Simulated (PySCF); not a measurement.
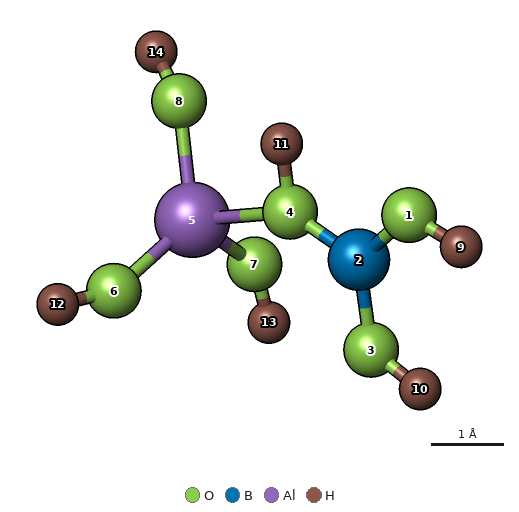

*The input geometry (ball-and-stick view, seen at a tilt; atoms are numbered from 1 in the order of the input). Sticks mark near contacts.*

Bond lengths as drawn: Al–O 1.66 to 1.96 Å, B–O 1.33 to 1.34 Å and H–O 0.91 to 1.00 Å.

## Run report: AlBH6O6, geometry relaxation (part 1 of 2)

AlBH6O6, SMILES OB(O)[OH+][Al-]([OH])([OH])[OH], computed with PBE0-D3(BJ)/def2-SVP geometry optimisation, gas phase (PySCF 2.14.0).

Input
```
{"job": {"xc": "PBE0", "basis": "def2-SVP", "d3": "d3bj", "grid": 2, "kind": "geom", "shake": 0.01}, "charge": 0, "multiplicity": 1}
O     -0.460550     1.854280     2.036874
B      0.224683     1.033253     1.231156
O      1.538288     0.832001     1.271416
O     -0.434729     0.339878     0.297753
Al    -0.245644    -0.945446    -1.175049
O      0.107716    -2.318514    -0.311988
O      0.977513    -0.254829    -2.092065
O     -1.812386    -0.624668    -1.663361
H     -0.014176     2.397497     2.708288
H      2.081458     1.304979     1.932822
H     -1.418672     0.502807     0.263321
H     -0.094801    -3.141463     0.111290
H      1.881529    -0.293623    -2.142859
H     -2.336706    -0.700761    -2.453186
```

The first line tells a small driver script what to run in PySCF; the rest is the geometry in Å.

Run as:
```bash
OMP_NUM_THREADS=1 python <driver script> task.json out
```

Log
```
step   0  E = -721.50914000  max force = 0.058963
step   1  E = -721.52530949  max force = 0.018123
step   2  E = -721.52630980  max force = 0.003622
step   3  E = -721.52679023  max force = 0.008519
step   4  E = -721.52721208  max force = 0.006006
step   5  E = -721.52744410  max force = 0.002917
step   6  E = -721.52755116  max force = 0.002058
step   7  E = -721.52761810  max force = 0.001986
step   8  E = -721.52772067  max force = 0.001958
step   9  E = -721.52780214  max force = 0.002093
step  10  E = -721.52788596  max force = 0.002130
step  11  E = -721.52797089  max force = 0.002211
step  12  E = -721.52808771  max force = 0.002440
step  13  E = -721.52834717  max force = 0.003925
step  14  E = -721.52866171  max force = 0.002345
step  15  E = -721.52956059  max force = 0.009969
step  16  E = -721.52788329  max force = 0.016937
step  17  E = -721.52995238  max force = 0.011541
step  18  E = -721.53045289  max force = 0.006581
step  19  E = -721.53075427  max force = 0.003804
step  20  E = -721.52980297  max force = 0.009178
step  21  E = -721.53081252  max force = 0.004723
step  22  E = -721.53101859  max force = 0.001185
step  23  E = -721.53107158  max force = 0.001324
step  24  E = -721.53110778  max force = 0.000692
step  25  E = -721.53114270  max force = 0.000650
step  26  E = -721.53115893  max force = 0.000677
step  27  E = -721.53118870  max force = 0.000680
step  28  E = -721.53121463  max force = 0.000640
step  29  E = -721.53123222  max force = 0.000642
step  30  E = -721.53124458  max force = 0.000454
step  31  E = -721.53125102  max force = 0.000265
optimisation converged
```

Trajectory as extended XYZ (Å, eV, eV/Å), 16 of the 32 frames kept, from step=0 to step=31
```
14
Properties=species:S:1:pos:R:3:forces:R:3 step=0 energy=-19633.26373
O    -0.4606    1.8543    2.0369   -0.8998   1.0051   0.9358
B     0.2247    1.0333    1.2312    1.1964   0.8257   1.1703
O     1.5383    0.8320    1.2714    2.0211   0.0941   0.5143
O    -0.4347    0.3399    0.2978   -2.9752  -0.5468  -1.1995
Al   -0.2456   -0.9455   -1.1750    0.9591   0.0586   0.1999
O     0.1077   -2.3185   -0.3120    0.4118  -0.9846   0.5298
O     0.9775   -0.2548   -2.0921   -2.5904   0.5853  -0.5038
O    -1.8124   -0.6247   -1.6634   -1.4353   0.3607  -0.0519
H    -0.0142    2.3975    2.7083   -0.1458  -0.5771  -0.6377
H     2.0815    1.3050    1.9328   -0.7624  -0.4527  -0.6769
H    -1.4187    0.5028    0.2633    1.2219  -0.1261  -0.0770
H    -0.0948   -3.1415    0.1113   -0.1382   0.0459  -0.0951
H     1.8815   -0.2936   -2.1429    3.0320  -0.2663  -0.0398
H    -2.3367   -0.7008   -2.4532    0.1050  -0.0218  -0.0684
14
Properties=species:S:1:pos:R:3:forces:R:3 step=2 energy=-19633.73094
O    -0.5047    1.9421    2.0259   -0.0484  -0.0100  -0.0336
B     0.2007    1.0742    1.2547   -0.0047   0.0762   0.0535
O     1.5225    0.8133    1.3041    0.0715  -0.0470  -0.0252
O    -0.5236    0.3704    0.3049    0.0681  -0.0112   0.0904
Al   -0.1858   -0.9470   -1.1440   -0.1394   0.1281   0.1183
O     0.3016   -2.3705   -0.3340    0.1862  -0.1085   0.0304
O     0.9894   -0.2063   -2.1423   -0.0602   0.1503  -0.1174
O    -1.8518   -0.6827   -1.5629    0.0138  -0.0362   0.0651
H    -0.0016    2.4449    2.6712   -0.0144  -0.0316  -0.0350
H     2.0265    1.2796    1.9751   -0.0439  -0.0320  -0.0458
H    -1.4618    0.5984    0.2112    0.0138  -0.0341  -0.1159
H    -0.2192   -3.1165   -0.0471   -0.1203   0.0399  -0.0198
H     1.9270   -0.3768   -2.0763    0.0372  -0.0898   0.0538
H    -2.2300   -0.8386   -2.4271    0.0405   0.0058  -0.0189
14
Properties=species:S:1:pos:R:3:forces:R:3 step=4 energy=-19633.75549
O    -0.5144    1.9723    1.9827   -0.0054   0.0345   0.0233
B     0.2148    1.0786    1.2687    0.1510   0.0671   0.0823
O     1.5311    0.7983    1.3716    0.0383   0.0355   0.0649
O    -0.4710    0.3533    0.3121   -0.3088   0.0323  -0.0074
Al   -0.1743   -0.9384   -1.1245    0.1422  -0.1150  -0.0072
O     0.3322   -2.3963   -0.3737    0.0669  -0.0823   0.0073
O     0.9526   -0.1800   -2.1720    0.1129   0.0174  -0.0177
O    -1.8514   -0.6961   -1.4917   -0.1631   0.0230  -0.0088
H    -0.0352    2.4872    2.6375   -0.0295  -0.0409  -0.0524
H     2.0204    1.2728    2.0491   -0.0621  -0.0476  -0.0743
H    -1.4050    0.5804    0.1462    0.1194  -0.0194   0.0081
H    -0.2705   -3.0903   -0.1065   -0.0102   0.0606  -0.0138
H     1.8792   -0.4220   -2.1214   -0.0557  -0.0035  -0.0252
H    -2.2190   -0.8349   -2.3646    0.0040   0.0381   0.0209
14
Properties=species:S:1:pos:R:3:forces:R:3 step=6 energy=-19633.76472
O    -0.5177    2.0078    1.9460   -0.0183   0.0008  -0.0142
B     0.2152    1.0799    1.2815   -0.0183   0.0068  -0.0428
O     1.5216    0.7775    1.4281   -0.0209  -0.0336  -0.0229
O    -0.4638    0.3381    0.3277    0.0849  -0.0018   0.1058
Al   -0.1568   -0.9496   -1.1179    0.0556  -0.0015  -0.0557
O     0.3731   -2.4291   -0.4172   -0.0288   0.0405  -0.0384
O     0.9484   -0.1825   -2.1899   -0.0221  -0.0198   0.0760
O    -1.8523   -0.6889   -1.4318   -0.0142  -0.0252  -0.0146
H    -0.0479    2.5341    2.5962    0.0115   0.0138   0.0170
H     2.0001    1.2647    2.1004    0.0223   0.0208   0.0247
H    -1.3875    0.5673    0.1238   -0.0534   0.0029  -0.0167
H    -0.2676   -3.0865   -0.1444    0.0026  -0.0151   0.0278
H     1.8607   -0.4761   -2.1846    0.0044  -0.0025  -0.0364
H    -2.2361   -0.7720   -2.3044   -0.0054   0.0139  -0.0096
14
Properties=species:S:1:pos:R:3:forces:R:3 step=8 energy=-19633.76933
O    -0.5161    2.0411    1.9083    0.0189   0.0007   0.0005
B     0.2195    1.0752    1.3018   -0.0580   0.0035  -0.0641
O     1.5148    0.7543    1.4987    0.0174  -0.0018   0.0172
O    -0.4454    0.3093    0.3577    0.0638  -0.0664   0.0283
Al   -0.1458   -0.9631   -1.1215   -0.1007   0.0880   0.0046
O     0.3837   -2.4619   -0.4671   -0.0585   0.0172  -0.0159
O     0.9390   -0.1747   -2.1942   -0.0026   0.0017   0.0365
O    -1.8511   -0.6822   -1.4007    0.0770  -0.0307   0.0113
H    -0.0561    2.5837    2.5525    0.0006  -0.0022   0.0041
H     1.9869    1.2671    2.1574    0.0016   0.0024  -0.0016
H    -1.3674    0.5339    0.1312   -0.0121  -0.0036  -0.0145
H    -0.2628   -3.0962   -0.1535    0.0341  -0.0047   0.0146
H     1.8327   -0.5084   -2.2830    0.0064  -0.0038  -0.0140
H    -2.2427   -0.6933   -2.2741    0.0120  -0.0004  -0.0071
14
Properties=species:S:1:pos:R:3:forces:R:3 step=10 energy=-19633.77383
O    -0.5020    2.0667    1.8659    0.0157  -0.0020   0.0029
B     0.2155    1.0545    1.3149    0.0173   0.0569   0.0028
O     1.4988    0.7098    1.5522    0.0055   0.0151   0.0168
O    -0.4517    0.2636    0.3966   -0.0582  -0.1095  -0.0487
Al   -0.1476   -0.9633   -1.1177   -0.0637   0.0303   0.0471
O     0.3820   -2.4794   -0.5144   -0.0104  -0.0231   0.0032
O     0.9354   -0.1327   -2.1543    0.0289   0.0459  -0.0350
O    -1.8515   -0.6793   -1.3933    0.0160   0.0079   0.0031
H    -0.0375    2.6189    2.4991   -0.0084  -0.0117  -0.0068
H     1.9781    1.2543    2.1801   -0.0130  -0.0124  -0.0158
H    -1.3712    0.4871    0.1490    0.0467   0.0142   0.0177
H    -0.2393   -3.1126   -0.1528    0.0182   0.0064  -0.0059
H     1.8047   -0.4894   -2.3391   -0.0027  -0.0088   0.0185
H    -2.2245   -0.6135   -2.2727    0.0083  -0.0093   0.0002
14
Properties=species:S:1:pos:R:3:forces:R:3 step=12 energy=-19633.77932
O    -0.4589    2.0927    1.7872   -0.0179  -0.0067  -0.0077
B     0.1882    0.9986    1.3137    0.0846   0.1248   0.0460
O     1.4566    0.6052    1.5572   -0.0462  -0.0068  -0.0094
O    -0.5416    0.1628    0.4864   -0.0799  -0.1178   0.0153
Al   -0.1671   -0.9429   -1.0796    0.0627  -0.1254  -0.0207
O     0.3868   -2.4851   -0.5804    0.0739  -0.0220  -0.0063
O     0.9431    0.0056   -1.9796    0.0094   0.0603  -0.0613
O    -1.8586   -0.6898   -1.4228   -0.0829   0.0621  -0.0277
H     0.0471    2.6617    2.3715    0.0000   0.0056  -0.0025
H     1.9885    1.1921    2.0976    0.0023   0.0019   0.0018
H    -1.4481    0.4110    0.2186    0.0450   0.0580   0.0464
H    -0.1811   -3.1602   -0.2111   -0.0428   0.0014  -0.0142
H     1.7993   -0.3421   -2.2298    0.0076  -0.0119   0.0383
H    -2.1647   -0.5249   -2.3153   -0.0158  -0.0234   0.0021
14
Properties=species:S:1:pos:R:3:forces:R:3 step=14 energy=-19633.79494
O    -0.4197    2.1166    1.6721    0.0246  -0.0072   0.0059
B     0.1747    0.9537    1.3072   -0.0038   0.0664  -0.0539
O     1.4267    0.5241    1.5650   -0.0224   0.0191   0.0371
O    -0.6144    0.0632    0.5890   -0.0293  -0.1206   0.0552
Al   -0.1839   -0.9370   -1.0361   -0.0573  -0.0840  -0.0695
O     0.3946   -2.5028   -0.6531    0.0812  -0.0099  -0.0058
O     0.9404    0.1213   -1.7934   -0.0098   0.0408  -0.0220
O    -1.8675   -0.6940   -1.4357    0.0264   0.0574   0.0136
H     0.1202    2.7247    2.1821    0.0025   0.0099  -0.0053
H     2.0072    1.1453    2.0084    0.0067   0.0031   0.0001
H    -1.5067    0.3474    0.3158    0.0232   0.0536   0.0248
H    -0.1551   -3.2160   -0.3307   -0.0499   0.0093  -0.0215
H     1.8063   -0.1968   -2.0501    0.0196  -0.0052   0.0404
H    -2.1334   -0.4649   -2.3270   -0.0115  -0.0327   0.0011
14
Properties=species:S:1:pos:R:3:forces:R:3 step=17 energy=-19633.83006
O    -0.3081    2.1378    1.3326    0.0480   0.0149   0.0699
B     0.1553    0.8664    1.2464   -0.1918   0.1737  -0.1863
O     1.3657    0.3753    1.5719    0.1336  -0.0389   0.2087
O    -0.7716   -0.0881    0.8064    0.2676  -0.1753  -0.0725
Al   -0.2079   -0.9220   -0.9242   -0.5934   0.0871   0.0307
O     0.4416   -2.4970   -0.7355   -0.0538  -0.0076   0.0135
O     0.9020    0.3140   -1.3930    0.0338   0.0620  -0.0337
O    -1.8759   -0.6962   -1.4099    0.2777  -0.0035   0.0605
H     0.3262    2.8039    1.6089   -0.0084  -0.0329  -0.0194
H     2.0367    1.0202    1.8070   -0.0475  -0.0232  -0.0319
H    -1.6306    0.2727    0.5260    0.0511  -0.0273  -0.0437
H    -0.1512   -3.2438   -0.6297    0.0573   0.0157  -0.0018
H     1.8286    0.0884   -1.4918    0.0027  -0.0033   0.0241
H    -2.1214   -0.4470   -2.3015    0.0231  -0.0415  -0.0180
```

The PBE0-D3(BJ)/def2-SVP geometry optimisation behind this (14 atoms in its input) took 7.4 min of wall time on one thread of Arm Neoverse V1, with a peak memory of 0.75 GiB. The host was shared with other jobs, which can slow a run.
